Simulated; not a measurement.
# What SrZrO3 (model cell, started as cubic perovskite with Zr in the octahedra) distorts into, part 2 of 3

Aim: this structure of SrZrO3 (model cell, started as cubic perovskite with Zr in the octahedra) is to be tested for unstable modes, and one is followed downhill.

DFT PBEsol, scalar-relativistic, plane waves, PAW; PAW set soft_1.

So far, highest frequency on the path or at a solved wavevector (cm⁻¹): step 2 (the dispersion) 851. Also lowest frequency on the path (cm⁻¹): step 2 -183.

The structure was built from a prototype and need not be the compound's stable phase.

## (4) The mode frozen in, largest atomic shift 0.45 Å

The atoms are moved along the unstable eigenvector, the largest shift by 0.45 Å, with the cell fixed.

Input file input.yaml:

```yaml
crystal:
  lattice:
    - [0.0, -4.1298466918, -4.1298466918]
    - [0.0, -4.1298466918, 4.1298466918]
    - [-8.2596933836, -4.1298466918, 0.0]
  atoms:
    - { symbol: Sr, position: [0.25, 0.25, 0.5] }
    - { symbol: Sr, position: [0.75, 0.75, 0.5] }
    - { symbol: Sr, position: [0.0, 0.0, 1.0] }
    - { symbol: Sr, position: [0.5, 0.5, 1.0] }
    - { symbol: Zr, position: [0.375, 0.875, 0.25] }
    - { symbol: Zr, position: [0.875, 0.375, 0.25] }
    - { symbol: Zr, position: [0.125, 0.625, 0.75] }
    - { symbol: Zr, position: [0.625, 0.125, 0.75] }
    - { symbol: O, position: [0.1794814413, 0.1794814413, 0.25] }
    - { symbol: O, position: [0.5705185587, 0.5705185587, 0.25] }
    - { symbol: O, position: [0.8205185587, 0.8205185587, 0.75] }
    - { symbol: O, position: [0.4294814413, 0.4294814413, 0.75] }
    - { symbol: O, position: [0.6794814413, 0.0705185587, 0.25] }
    - { symbol: O, position: [0.0705185587, 0.6794814413, 0.25] }
    - { symbol: O, position: [0.3205185587, 0.9294814413, 0.75] }
    - { symbol: O, position: [0.9294814413, 0.3205185587, 0.75] }
    - { symbol: O, position: [0.5, 0.0, 0.0] }
    - { symbol: O, position: [0.0, 0.5, 0.0] }
    - { symbol: O, position: [0.25, 0.75, 0.5] }
    - { symbol: O, position: [0.75, 0.25, 0.5] }
kpoints:
  mp_grid: { grid: [4, 4, 4] }
hamiltonian:
  xc: pbesol
  pseudopotentials: { kind: paw, paw: { folder: soft_1 }, xc_functional: pbe }
scf:
  occupations: { method: gaussian, width: 0.02 }
output:
  forces: true
  stress: true
  eigenvalues: true
```

Launch:

```
dft run input.yaml --threads 4 --pin off --max-ram 16384MiB --backend cpu --events-out ev --progress --plain --runs-dir out
```

Numbers of over 12 decimals in the logs are rounded to 6 here.

Log:

```text
[...]
Crystal: 20 atoms, lattice volume = 281.749 Å³
Basis set: ecut = 420 eV, 5563 PW (Γ), exchange–correlation on 80×80×128 points (8 copies of the dense FFT grid, shifted against one another)
Bands: 100, of which v1, the nominal top of the filled ones, is band 80 counted from 1 (79 counted from 0)
Symmetry: 16 space group operations
[...]
k-points: 13 of 64
[...]
k-point 0: bands = [... 76 lower, 8.5737, 8.6101, 8.6187, 8.6187, 12.2051, 12.2051, 12.5333, 12.8494, ... 9 higher]
  k-point 1: bands = [... 76 lower, 8.5842, 8.5842, 8.6458, 8.6458, 12.5338, 12.5338, 12.5731, 12.7958, ... 9 higher]
  k-point 2: bands = [... 76 lower, 8.5751, 8.5751, 8.7890, 8.7890, 12.6682, 12.6873, 13.1712, 13.1712, ... 9 higher]
  k-point 12: bands = [... 76 lower, 8.3346, 8.3346, 8.6298, 8.6298, 12.8955, 12.8955, 14.1659, 14.1659, ... 9 higher]
[key lines of the parts left out:]
SCF converged after 10 iterations
Free energy (F): -37250.130962 eV
Fermi energy:    10.497045 eV
P = ⅓ Tr σ = -3.3089 GPa (-33.089 kbar)
```

It took 9.1 s on 4 threads of Arm Neoverse V1, shared host; peak memory 1 GiB.

Numbers from this step:

```
pressure                         : -3.309 GPa
gap on the k-mesh                : 3.416 eV
energy from the undistorted cell : -34.66 meV/atom
```

The energy, extrapolated to zero smearing, is -34.66 meV/atom against the undistorted cell.

The run ends at a pressure of -3.31 GPa, with forces up to 0.045 eV/Å.

## (5) Energy along the mode, all amplitudes (two of the runs are shown above)

An imaginary frequency means negative curvature, so the energy should fall and then rise again as anharmonic terms take over.

This step gave:

- depth at the lowest point sampled: 34.66 meV/atom
- largest atomic shift at that point: 0.45 Å

Energy from the parent against largest atomic shift:

| largest atomic shift (Å) | energy from the parent (meV/atom) |
| --- | --- |
| 0.000 | 0 |
| 0.040 | -0.588 |
| 0.080 | -2.32 |
| 0.140 | -6.82 |
| 0.220 | -15.4 |
| 0.320 | -27.0 |
| 0.450 | -34.7 |
| 0.600 | -14.8 |

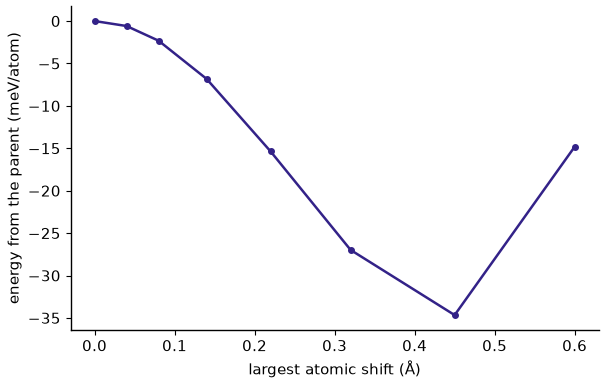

Energy from the parent against largest atomic shift.

Displacement at unit largest shift by atom:

| atom | x (Å) | y (Å) | z (Å) | size |
| --- | --- | --- | --- | --- |
| Sr1 | 0.00 | 0.00 | 0.00 | 0.00 |
| Sr2 | 0.00 | 0.00 | 0.00 | 0.00 |
| Sr3 | 0.00 | 0.00 | 0.00 | 0.00 |
| Sr4 | 0.00 | 0.00 | 0.00 | 0.00 |
| Zr5 | 0.00 | 0.00 | 0.00 | 0.00 |
| Zr6 | 0.00 | 0.00 | 0.00 | 0.00 |
| Zr7 | 0.00 | 0.00 | 0.00 | 0.00 |
| Zr8 | 0.00 | 0.00 | 0.00 | 0.00 |
| O9 | 0.00 | -1.00 | 0.00 | 1.00 |
| O10 | 0.00 | 1.00 | 0.00 | 1.00 |
| O11 | 0.00 | 1.00 | 0.00 | 1.00 |
| O12 | 0.00 | -1.00 | 0.00 | 1.00 |
| O13 | 0.00 | 0.00 | -1.00 | 1.00 |
| O14 | 0.00 | 0.00 | 1.00 | 1.00 |
| O15 | 0.00 | 0.00 | 1.00 | 1.00 |
| O16 | 0.00 | 0.00 | -1.00 | 1.00 |
| O17 | 0.00 | 0.00 | 0.00 | 0.00 |
| O18 | 0.00 | 0.00 | 0.00 | 0.00 |
| O19 | 0.00 | 0.00 | 0.00 | 0.00 |
| O20 | 0.00 | 0.00 | 0.00 | 0.00 |

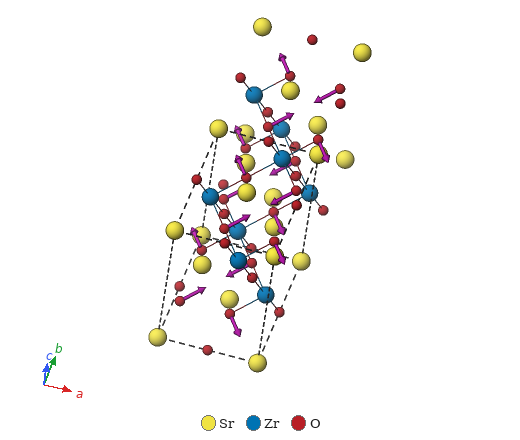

Displacement at unit largest shift as arrows, the longest 1 Å. 1×2×1 cells are drawn. Some periodic images of atoms are drawn too.

The lowest of the steps tried is at 0.45 Å, 34.7 meV/atom below the parent; the bottom of the well need not coincide with a step.

## (6) Relaxing from the distorted cell

Starting from the lowest point found, all atoms and the cell are let go, so that strain and other modes of the same symmetry can join in.

input.yaml, as its differences from that of step 4:

```diff
@@ -32,3 +32,3 @@
 scf:
-  occupations: { method: gaussian, width: 0.02 }
+  occupations: { method: fixed }
 output:
@@ -37 +37,6 @@
   eigenvalues: true
+relax:
+  adjacent_minimum: "off"
+  f_tol: 0.002
+  max_steps: 120
+  cell: { stress_tol: 0.03 }
```

Log:

```text
[...]
Crystal: 20 atoms, lattice volume = 281.749 Å³
Basis set: ecut = 420 eV, 5563 PW (Γ), exchange–correlation on 80×80×128 points (8 copies of the dense FFT grid, shifted against one another)
Bands: 100, of which v1, the nominal top of the filled ones, is band 80 counted from 1 (79 counted from 0)
Symmetry: 16 space group operations
[...]
k-points: 13 of 64
[...]
SCF iter   1: F=—  HF=-37251.222802 eV  |F-HF|=—  |Δ(HF+E_count)|=         —  Δρ=5.77e-2  dr2=6.70e0  ethr=3.10e-3  ⟨swp⟩=5.5  Hψ=5315  notcnv=0  defer=217
[...]
SCF iter  10: F=-37250.130962 eV  HF=-37250.130962 eV  |F-HF|=2.18e-11  |Δ(HF+E_count)|=   6.80e-9  Δρ=3.11e-6  dr2=2.60e-8  ethr=6.25e-11  ⟨swp⟩=20.2  Hψ=9694  notcnv=0
SCF 1 converged in 10 iterations: F = -37250.130962 eV  dr2 = 2.60e-8
[...]
relax step   1: F+E_penalty+E_count = -37250.13096240 eV  Δ(F+E_penalty+E_count) = +0.000e0 eV  max|allowed force component| = 4.525e-2 eV/Å  Δτ_max = 0.0000 Å  P = -3.309 GPa  Ω = 281.749 Å³  (10 SCF iters, dr2 threshold 1.00e-7 eV, accepted)
Crystal: 20 atoms, lattice volume = 271.327 Å³
Basis set: ecut = 420 eV, 5331 PW (Γ), exchange–correlation on 80×80×128 points (8 copies of the dense FFT grid, shifted against one another)
[...]
iter 1 solved again at ethr=2.52e-5 eV; its pass at ethr=3.10e-3 eV (dr2=4.03e-2 eV) is discarded
[...]
SCF iter   6: F=-37250.276508 eV  HF=-37250.276507 eV  |F-HF|=4.80e-7  |Δ(HF+E_count)|=   1.42e-5  Δρ=2.90e-5  dr2=1.39e-6  ethr=1.25e-9  ⟨swp⟩=15.9  Hψ=10035  notcnv=0
SCF 2 converged in 6 iterations: F = -37250.276508 eV  dr2 = 1.39e-6
[...]
relax step   2: F+E_penalty+E_count = -37250.27650753 eV  Δ(F+E_penalty+E_count) = -1.455e-1 eV  max|allowed force component| = 4.530e-2 eV/Å  Δτ_max = 0.0425 Å  P = +2.081 GPa  Ω = 271.327 Å³  energy of the carried Pulay correction = +2.090e-2 eV  (6 SCF iters, dr2 threshold 2.00e-6 eV, accepted)
Crystal: 20 atoms, lattice volume = 274.356 Å³
Basis set: ecut = 420 eV, 5483 PW (Γ), exchange–correlation on 80×80×128 points (8 copies of the dense FFT grid, shifted against one another)
[...]
SCF iter   5: F=-37250.293069 eV  HF=-37250.293070 eV  |F-HF|=1.26e-6  |Δ(HF+E_count)|=   2.86e-6  Δρ=2.78e-5  dr2=1.71e-6  ethr=1.25e-9  ⟨swp⟩=15.8  Hψ=8844  notcnv=0
SCF 3 converged in 5 iterations: F = -37250.293069 eV  dr2 = 1.71e-6
relax step   3: F+E_penalty+E_count = -37250.29306914 eV  Δ(F+E_penalty+E_count) = -1.656e-2 eV  max|allowed force component| = 5.578e-3 eV/Å  Δτ_max = 0.0017 Å  P = +0.119 GPa  Ω = 274.356 Å³  energy of the carried Pulay correction = +1.474e-2 eV  (5 SCF iters, dr2 threshold 2.00e-6 eV, accepted)
[...]
relax step   4: F+E_penalty+E_count = -37250.29355680 eV  Δ(F+E_penalty+E_count) = -4.877e-4 eV  max|allowed force component| = 2.337e-3 eV/Å  Δτ_max = 0.0008 Å  P = +0.001 GPa  Ω = 274.485 Å³  energy of the carried Pulay correction = +1.448e-2 eV  (4 SCF iters, dr2 threshold 6.22e-7 eV, accepted)
[...]
relax step   5: F+E_penalty+E_count = -37250.29357463 eV  Δ(F+E_penalty+E_count) = -1.783e-5 eV  max|allowed force component| = 2.182e-5 eV/Å  Δτ_max = 0.0005 Å  P = -0.001 GPa  Ω = 274.481 Å³  energy of the carried Pulay correction = +1.449e-2 eV  (5 SCF iters, dr2 threshold 3.02e-9 eV, accepted)
[...]
relax step   6: F+E_penalty+E_count = -37250.28306343 eV  Δ(F+E_penalty+E_count) = +1.051e-2 eV  max|allowed force component| = 1.698e-4 eV/Å  Δτ_max = 0.0000 Å  P = -0.084 GPa  Ω = 274.481 Å³  stress off target by 1.19e-1 GPa  SCF on the basis re-selected at this cell (its energy is not comparable with the rows above)  (7 SCF iters)
[...]
relax step   7: F+E_penalty+E_count = -37250.28346596 eV  Δ(F+E_penalty+E_count) = -4.025e-4 eV  max|allowed force component| = 1.670e-4 eV/Å  Δτ_max = 0.0010 Å  P = -0.002 GPa  Ω = 274.315 Å³  energy of the carried Pulay correction = +3.249e-4 eV  (5 SCF iters, dr2 threshold 3.55e-8 eV, accepted)
[...]
SCF iter   1: F=—  HF=-37250.283040 eV  |F-HF|=—  |Δ(HF+E_count)|=         —  Δρ=8.40e-6  dr2=4.72e-8  ethr=1.65e-7  ⟨swp⟩=4.1  Hψ=9129  notcnv=0  defer=234
eigensolver tolerance schedule: the retry pair's looser diagonalisation over-reported the residual by 5583.82 of it (diagonalisation noise at 0.42 of the residual, at the tolerance the schedule requests for it); recorded, not acted on — ethr = c·dr2/N_el stays at c = 1.0e-1
[...]
SCF iter   2: F=—  HF=-37250.283025 eV  |F-HF|=—  |Δ(HF+E_count)|=   1.53e-5  Δρ=3.43e-6  dr2=5.53e-9  ethr=2.95e-11  ⟨swp⟩=3.9  Hψ=3515  notcnv=0  defer=233
[...]
SCF iter   5: F=-37250.283025 eV  HF=-37250.283025 eV  |F-HF|=0.00e0  |Δ(HF+E_count)|=  8.73e-11  Δρ=8.43e-8  dr2=1.41e-11  ethr=1.00e-12  ⟨swp⟩=19.2  Hψ=10265  notcnv=0
SCF 8 converged in 5 iterations: F = -37250.283025 eV  dr2 = 1.41e-11
relax step   8: F+E_penalty+E_count = -37250.28302465 eV  Δ(F+E_penalty+E_count) = +4.413e-4 eV  max|allowed force component| = 1.672e-4 eV/Å  Δτ_max = 0.0000 Å  P = -0.004 GPa  Ω = 274.315 Å³  stress off target by 5.35e-3 GPa  SCF on the basis re-selected at this cell (its energy is not comparable with the rows above)  (5 SCF iters)
[...]
SCF converged after 5 iterations
Free energy (F): -37250.283025 eV
[...]
Internal energy: -37250.283025 eV  (E = F + TS)
E sigma→0 (E₀):  -37250.283025 eV
Fermi energy:    9.078297 eV
[...]
--- Forces (eV/Å), atoms counted from 1 ---
  atom   1  Sr    -0.00000000    -0.00000000     0.00000000
  atom   2  Sr     0.00000000     0.00000000    -0.00000000
  atom   3  Sr     0.00000000     0.00000000     0.00000000
  atom   4  Sr     0.00000000    -0.00000000     0.00000000
  atom   5  Zr     0.00016722     0.00000000     0.00000000
  atom   6  Zr     0.00016722    -0.00000000    -0.00000000
  atom   7  Zr    -0.00016722     0.00000000     0.00000000
  atom   8  Zr    -0.00016722    -0.00000000    -0.00000000
  atom   9  O      0.00001917     0.00003510    -0.00000000
  atom  10  O      0.00001917    -0.00003510     0.00000000
  atom  11  O     -0.00001917    -0.00003510     0.00000000
  atom  12  O     -0.00001917     0.00003510    -0.00000000
  atom  13  O      0.00001917    -0.00000000     0.00003510
  atom  14  O      0.00001917    -0.00000000    -0.00003510
  atom  15  O     -0.00001917     0.00000000    -0.00003510
  atom  16  O     -0.00001917    -0.00000000     0.00003510
  atom  17  O     -0.00000000     0.00000000    -0.00000000
  atom  18  O      0.00000000     0.00000000     0.00000000
  atom  19  O      0.00000000    -0.00000000    -0.00000000
  atom  20  O     -0.00000000     0.00000000     0.00000000
  max |Σ_I F_I| component: 3.49e-18 eV/Å
--- Stress (GPa, compression-positive) ---
       -0.000455       0.000000       0.000000
        0.000000      -0.005353      -0.000000
        0.000000      -0.000000      -0.005353
  P = ⅓ Tr σ = -0.0037 GPa (-0.037 kbar)
--- Band table (eV; the first three rows and the last of 13) ---
  k-point 0: bands = [... 76 lower, 8.9174, 8.9174, 8.9994, 8.9994, 12.5452, 12.5452, 13.0593, 13.3437, ... 16 higher]
  k-point 1: bands = [... 76 lower, 8.9393, 8.9393, 8.9879, 8.9879, 12.8578, 12.8578, 13.0955, 13.2959, ... 16 higher]
  k-point 2: bands = [... 76 lower, 8.9717, 8.9717, 9.0783, 9.0783, 13.1815, 13.1984, 13.4542, 13.4542, ... 16 higher]
  k-point 12: bands = [... 76 lower, 8.7264, 8.7264, 8.8973, 8.8973, 13.2672, 13.2672, 14.6606, 14.6606, ... 16 higher]
--- Relaxed structure (6 steps of the walk, 6 accepted, 2 SCFs on fresh bases) ---
  F+E_penalty+E_count = -37250.28302465 eV   max|allowed force component| = 1.672e-4 eV/Å   (the final SCF, on the basis selected at the relaxed cell)
  cell:  # Å, volume = 274.3152 Å³
    - [0, -4.057552, -4.057552]
    - [0, -4.057552, 4.057552]
    - [-8.330893, -4.057552, 0]
  atoms:
    - { symbol: Sr, position: [0.250000, 0.250000, 0.5] }
    - { symbol: Sr, position: [0.750000, 0.750000, 0.5] }
    - { symbol: Sr, position: [1.1102295878359328e-16, 1.1102164614143802e-16, 1.0] }
    - { symbol: Sr, position: [0.500000, 0.500000, 1.0] }
    - { symbol: Zr, position: [0.374813, 0.874813, 0.250374] }
    - { symbol: Zr, position: [0.874813, 0.374813, 0.250374] }
    - { symbol: Zr, position: [0.125187, 0.625187, 0.749626] }
    - { symbol: Zr, position: [0.625187, 0.125187, 0.749626] }
    - { symbol: O, position: [0.184385, 0.184385, 0.250531] }
    - { symbol: O, position: [0.565084, 0.565084, 0.250531] }
    - { symbol: O, position: [0.815615, 0.815615, 0.749469] }
    - { symbol: O, position: [0.434916, 0.434916, 0.749469] }
    - { symbol: O, position: [0.684385, 0.065084, 0.250531] }
    - { symbol: O, position: [0.065084, 0.684385, 0.250531] }
    - { symbol: O, position: [0.315615, 0.934916, 0.749469] }
    - { symbol: O, position: [0.934916, 0.315615, 0.749469] }
    - { symbol: O, position: [0.500000, 0.0, 0] }
    - { symbol: O, position: [0.0, 0.500000, 0] }
    - { symbol: O, position: [0.250000, 0.750000, 0.5] }
    - { symbol: O, position: [0.750000, 0.250000, 0.5] }
```

Elapsed: 72 s, on 4 threads; peak memory 1 GiB; 4.7 min of CPU time.

(Continued in part 3 of 3.)

[Logs are printed without paths, hosts, clocks, repeated set-up lines and the standing remarks that a program may print on its own settings, such as how far it seeks lower states.]

[Hosts, paths, dates, database ids (printed as entryN), source tags and the programs' standing remarks are cut or masked in the printed files.]
